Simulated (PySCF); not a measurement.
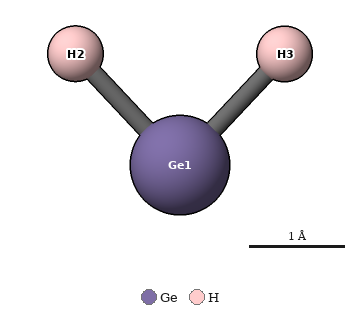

Figure 1. The input geometry (ball-and-stick view, seen on its broad side; atoms are numbered from 1 in the order of the input). Sticks mark near contacts.

GeH2: geometry relaxation

GeH2, SMILES [H][Ge][H], computed with HF/def2-TZVP, RHF (PySCF 2.14.0).

The geometry comes from this level: GFN2-xTB symmetrised. Figures and captions count atoms from 1; the log counts them from 0 in places.

**Input file (job.py)**
```python
import numpy
from pyscf import gto, symm
from pyscf.hessian import thermo
from pyscf.geomopt.geometric_solver import kernel as optimise

mol = gto.M(
    atom='''
Ge    -0.000076    -0.000361    -0.031633
H      1.103807    -0.009446     1.137461
H     -1.098343     0.035478     1.142226
''',
    verbose=3,
    basis='def2-tzvp',
    spin=0,
    charge=0,
    max_memory=1860,
)

hf = mol.RHF()
hf = hf.density_fit(auxbasis='def2-universal-jkfit')
hf.conv_tol = 1e-10
converged, mol_eq = optimise(hf, maxsteps=60, convergence_set='GAU_TIGHT')
print('converged:', converged)
print(mol_eq.tostring())

hf.reset(mol_eq)
mol = mol_eq
hf.kernel()
if not hf.converged:
    hf = hf.newton().run(hf.mo_coeff, hf.mo_occ)
etot = hf.e_tot
print('E(%s) = %.9f' % ('HF', etot))
hess = hf.Hessian().kernel()
modes = thermo.harmonic_analysis(mol, hess)
print('frequencies (1/cm)', numpy.round(modes['freq_wavenumber'], 1))
symm.geom.TOLERANCE = 1e-3  # for the symmetry number
th = thermo.thermo(hf, modes['freq_au'], 298.15, 101325)
thermo.dump_thermo(mol, th)
```

Run on 1 thread of Arm Neoverse V2, 24 GiB of memory available, shared host.

Launch command:
```bash
OMP_NUM_THREADS=1 python job.py
```

**The program's output**
```
#|     Arguments passed to driver run_optimizer():      |#
convergence_set           GAU_TIGHT
customengine              <pyscf.geomopt.geometric_solver.PySCFEngine object>
maxiter                   60
----------------------------------------------------------
Custom engine selected.
Bonds will be generated from interatomic distances less than 1.20 times sum of covalent radii
9 internal coordinates being used (instead of 9 Cartesians)
Internal coordinate system (atoms numbered from 1):
Distance 1-2
Distance 1-3
Angle 2-1-3
Translation-X 1-3
Translation-Y 1-3
Translation-Z 1-3
Rotation-A 1-3
Rotation-B 1-3
Rotation-C 1-3
<class 'geometric.internal.Distance'> : 2
<class 'geometric.internal.Angle'> : 1
<class 'geometric.internal.TranslationX'> : 1
<class 'geometric.internal.TranslationY'> : 1
<class 'geometric.internal.TranslationZ'> : 1
<class 'geometric.internal.RotationA'> : 1
<class 'geometric.internal.RotationB'> : 1
<class 'geometric.internal.RotationC'> : 1
> ===== Optimization Info: ====
> Job type: Energy minimization
> Maximum number of optimization cycles: 60
> Initial / maximum trust radius (Angstrom): 0.100 / 0.300
> Convergence Criteria:
> Will converge when all 5 criteria are reached:
>  |Delta-E| < 1.00e-06
>  RMS-Grad  < 1.00e-05
>  Max-Grad  < 1.50e-05
>  RMS-Disp  < 4.00e-05
>  Max-Disp  < 6.00e-05
> === End Optimization Info ===

Geometry optimization cycle 1
Cartesian coordinates (Angstrom)
 Atom        New coordinates             dX        dY        dZ
  Ge  -0.000076  -0.000361  -0.031633    0.000000  0.000000  0.000000
   H   1.103807  -0.009446   1.137461    0.000000  0.000000  0.000000
   H  -1.098343   0.035478   1.142226    0.000000  0.000000  0.000000

WARN: Mole.unit (angstrom) is changed to Bohr

converged SCF energy = -2076.47476352166
--------------- DFRHF_Scanner gradients ---------------
         x                y                z
0 Ge    -0.0000412768    -0.0001963237    -0.0171929518
1 H    -0.0007326342     0.0001135290     0.0085981408
2 H     0.0007739110     0.0000827946     0.0085948110
----------------------------------------------
cycle 1: E = -2076.47476352  dE = -2076.47  norm(grad) = 0.0210854
Step    0 : Gradient = 1.217e-02/1.719e-02 (rms/max) Energy = -2076.4747635217
Hessian Eigenvalues: 5.00000e-02 5.00000e-02 5.00000e-02 ... 1.28860e-01 1.28861e-01 1.60000e-01

Geometry optimization cycle 2
Cartesian coordinates (Angstrom)
 Atom        New coordinates             dX        dY        dZ
  Ge   0.000061   0.000291   0.025458    0.000137  0.000652  0.057091
   H   1.156050  -0.010839   1.108802    0.052243 -0.001393 -0.028659
   H  -1.150723   0.036219   1.113794   -0.052380  0.000741 -0.028432
converged SCF energy = -2076.47612867718
--------------- DFRHF_Scanner gradients ---------------
         x                y                z
0 Ge     0.0000010604     0.0000050071     0.0004385094
1 H     0.0005114427    -0.0000129479    -0.0002203669
2 H    -0.0005125031     0.0000079408    -0.0002181424
----------------------------------------------
cycle 2: E = -2076.47612868  dE = -0.00136516  norm(grad) = 0.000901625
Step    1 : Displace = 5.878e-02/5.960e-02 (rms/max) Trust = 1.000e-01 (=) Grad = 5.206e-04/5.571e-04 (rms/max) E (change) = -2076.4761286772 (-1.365e-03) Quality = 0.940
Hessian Eigenvalues: 5.00000e-02 5.00000e-02 5.00000e-02 ... 1.25963e-01 1.28860e-01 1.73095e-01

Geometry optimization cycle 3
Cartesian coordinates (Angstrom)
 Atom        New coordinates             dX        dY        dZ
  Ge   0.000054   0.000257   0.022490   -0.000007 -0.000034 -0.002968
   H   1.150598  -0.010711   1.110298   -0.005452  0.000128  0.001496
   H  -1.145264   0.036125   1.115266    0.005459 -0.000094  0.001472
converged SCF energy = -2076.476135446
--------------- DFRHF_Scanner gradients ---------------
         x                y                z
0 Ge     0.0000003207     0.0000015318     0.0001341482
1 H    -0.0000895691     0.0000010580    -0.0000668802
2 H     0.0000892484    -0.0000025899    -0.0000672679
----------------------------------------------
cycle 3: E = -2076.47613545  dE = -6.76881e-06  norm(grad) = 0.000207345
Step    2 : Displace = 4.925e-03/5.655e-03 (rms/max) Trust = 1.414e-01 (+) Grad = 1.197e-04/1.342e-04 (rms/max) E (change) = -2076.4761354460 (-6.769e-06) Quality = 0.950
Hessian Eigenvalues: 5.00000e-02 5.00000e-02 5.00000e-02 ... 1.27747e-01 1.28860e-01 1.79327e-01

Geometry optimization cycle 4
Cartesian coordinates (Angstrom)
 Atom        New coordinates             dX        dY        dZ
  Ge   0.000053   0.000255   0.022334   -0.000000 -0.000002 -0.000156
   H   1.150974  -0.010718   1.110375    0.000375 -0.000007  0.000077
   H  -1.145639   0.036133   1.115345   -0.000375  0.000009  0.000079
converged SCF energy = -2076.47613552572
--------------- DFRHF_Scanner gradients ---------------
         x                y                z
0 Ge    -0.0000000626    -0.0000002978    -0.0000260790
1 H     0.0000107735    -0.0000000702     0.0000130163
2 H    -0.0000107109     0.0000003680     0.0000130627
----------------------------------------------
cycle 4: E = -2076.47613553  dE = -7.97195e-08  norm(grad) = 3.53722e-05
Step    3 : Displace = 3.257e-04/3.833e-04 (rms/max) Trust = 2.000e-01 (+) Grad = 2.042e-05/2.608e-05 (rms/max) E (change) = -2076.4761355257 (-7.972e-08) Quality = 0.856
Hessian Eigenvalues: 5.00000e-02 5.00000e-02 5.00000e-02 ... 1.28860e-01 1.48506e-01 1.76448e-01

Geometry optimization cycle 5
Cartesian coordinates (Angstrom)
 Atom        New coordinates             dX        dY        dZ
  Ge   0.000054   0.000256   0.022379    0.000000  0.000001  0.000045
   H   1.150957  -0.010718   1.110353   -0.000017  0.000000 -0.000022
   H  -1.145622   0.036133   1.115322    0.000017 -0.000001 -0.000022
converged SCF energy = -2076.47613552771
--------------- DFRHF_Scanner gradients ---------------
         x                y                z
0 Ge     0.0000000009     0.0000000041     0.0000003562
1 H    -0.0000000288    -0.0000000015    -0.0000001781
2 H     0.0000000279    -0.0000000026    -0.0000001782
----------------------------------------------
cycle 5: E = -2076.47613553  dE = -1.99088e-09  norm(grad) = 4.38187e-07
```

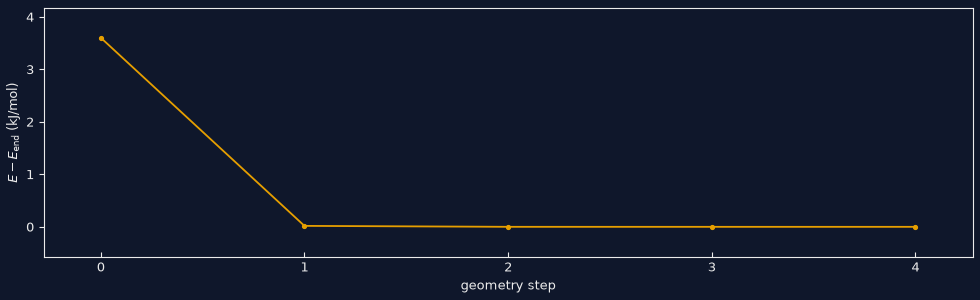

Figure 2. Progress of the relaxation, step by step (steps are counted from 0).

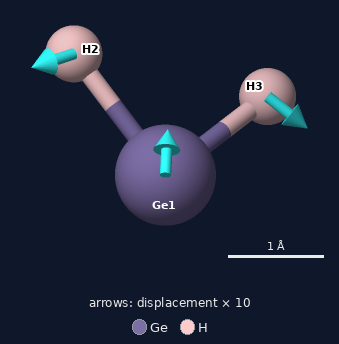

Figure 3. The starting structure with the displacements as teal arrows, magnified 10 times (ball-and-stick view, seen at a tilt). The two geometries are laid on each other by the best rigid fit. After 4 geometry steps the energy has fallen by 3.60 kJ/mol. Largest force component: 0.88 eV/Å at the start, under 0.0001 eV/Å at the end. The largest moves after the best rigid fit, 0.054 Å, are those of Ge1, H2 and H3. Largest moves by element: H 0.054 Å, Ge 0.054 Å. Among the contacts that change: Ge1–H2 1.608 → 1.584 Å. Among the angles that change: H2–Ge1–H3 86.5° → 93.0°. (Atoms are counted from 1 in the order of the input.)

```
Step    4 : Displace = 3.462e-05/4.491e-05 (rms/max) Trust = 2.828e-01 (+) Grad = 2.530e-07/3.563e-07 (rms/max) E (change) = -2076.4761355277 (-1.991e-09) Quality = 0.994
Hessian Eigenvalues: 5.00000e-02 5.00000e-02 5.00000e-02 ... 1.28860e-01 1.48506e-01 1.76448e-01
Converged! =D

converged: True
Ge          0.00005359        0.00025575        0.02237861
H           1.15095669       -0.01071756        1.11035297
H          -1.14562228        0.03613280        1.11532243
converged SCF energy = -2076.47613552771
E(HF) = -2076.476135528
frequencies (1/cm) [1017.1 2019.4 2027.4]
temperature 298.1500 [K]
pressure 101325.00 [Pa]
Rotational constants [GHz] 216.64032 190.03831 101.23463
Symmetry number 2
Zero-point energy (ZPE) 0.01154 [Eh]   30289.388 [J/mol]
                           tot       elec      trans        rot        vib
Entropy [J/mol/K]       219.939      0.000    162.533     57.031      0.376
Cv [J/mol/K]             26.536      0.000     12.472     12.472      1.592
Cp [J/mol/K]             34.850      0.000     20.786     12.472      1.592
Internal energy [J/mol]                      3718.434   3718.434  30382.687
Internal energy [Eh]   -2076.46173  -2076.47614
Enthalpy [J/mol]                             6197.391   3718.434  30382.687
Enthalpy [Eh]          -2076.46079
Gibbs free energy [J/mol]                  -42261.880 -13285.291  30270.730
Gibbs free energy [Eh] -2076.48576
```

**Trajectory as extended XYZ (Å, eV, eV/Å), 5 frames, from step=0 to step=4**
```
3
Properties=species:S:1:pos:R:3:forces:R:3 step=0 energy=-56503.75682
Ge   -0.0001   -0.0004   -0.0316    0.0021   0.0101   0.8841
H     1.1038   -0.0094    1.1375    0.0377  -0.0058  -0.4421
H    -1.0983    0.0355    1.1422   -0.0398  -0.0043  -0.4420
3
Properties=species:S:1:pos:R:3:forces:R:3 step=1 energy=-56503.79397
Ge    0.0001    0.0003    0.0255   -0.0001  -0.0003  -0.0225
H     1.1561   -0.0108    1.1088   -0.0263   0.0007   0.0113
H    -1.1507    0.0362    1.1138    0.0264  -0.0004   0.0112
3
Properties=species:S:1:pos:R:3:forces:R:3 step=2 energy=-56503.79415
Ge    0.0001    0.0003    0.0225    0.0000  -0.0001  -0.0069
H     1.1506   -0.0107    1.1103    0.0046  -0.0001   0.0034
H    -1.1453    0.0361    1.1153   -0.0046   0.0001   0.0035
3
Properties=species:S:1:pos:R:3:forces:R:3 step=3 energy=-56503.79415
Ge    0.0001    0.0003    0.0223    0.0000   0.0000   0.0013
H     1.1510   -0.0107    1.1104   -0.0006   0.0000  -0.0007
H    -1.1456    0.0361    1.1153    0.0006   0.0000  -0.0007
3
Properties=species:S:1:pos:R:3:forces:R:3 step=4 energy=-56503.79415
Ge    0.0001    0.0003    0.0224    0.0000   0.0000   0.0000
H     1.1510   -0.0107    1.1104    0.0000   0.0000   0.0000
H    -1.1456    0.0361    1.1153    0.0000   0.0000   0.0000
```

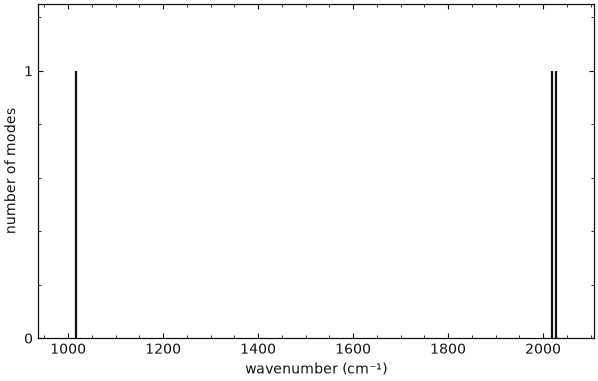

Figure 4. Harmonic vibrational wavenumbers from the force constants; neighbouring modes closer than 5 cm⁻¹ are counted in one stick. 3 modes from 1017 to 2027 cm⁻¹, none imaginary.

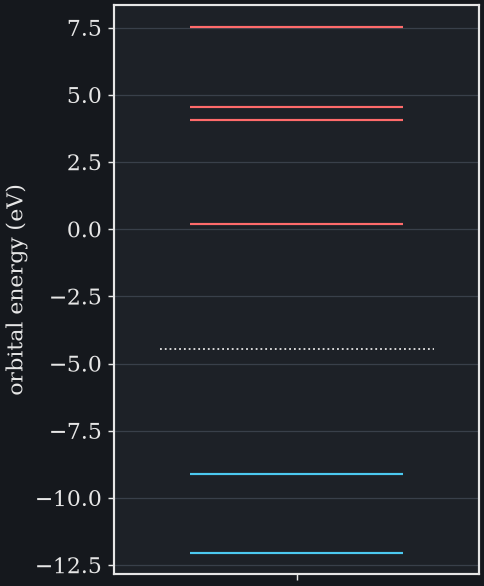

Figure 5. Orbital energies near the frontier; the dotted line parts filled from empty levels, and levels within 0.02 eV of each other stand side by side. Highest filled −9.11 eV, lowest empty 0.20 eV, 9.31 eV apart.

**Summary**

| quantity | value |
| --- | --- |
| outcome | converged |
| total energy | −2076.476136 hartree |
| basis functions | 60 |
| HOMO | −9.11 eV |
| LUMO | 0.20 eV |
| zero-point energy | 0.011537 hartree |
| dipole moment | 0.02 D |
| wavenumbers, lowest and highest | 1017 and 2027 cm⁻¹ |
| wall time | 8.1 s |
| peak memory | 0.34 GiB |
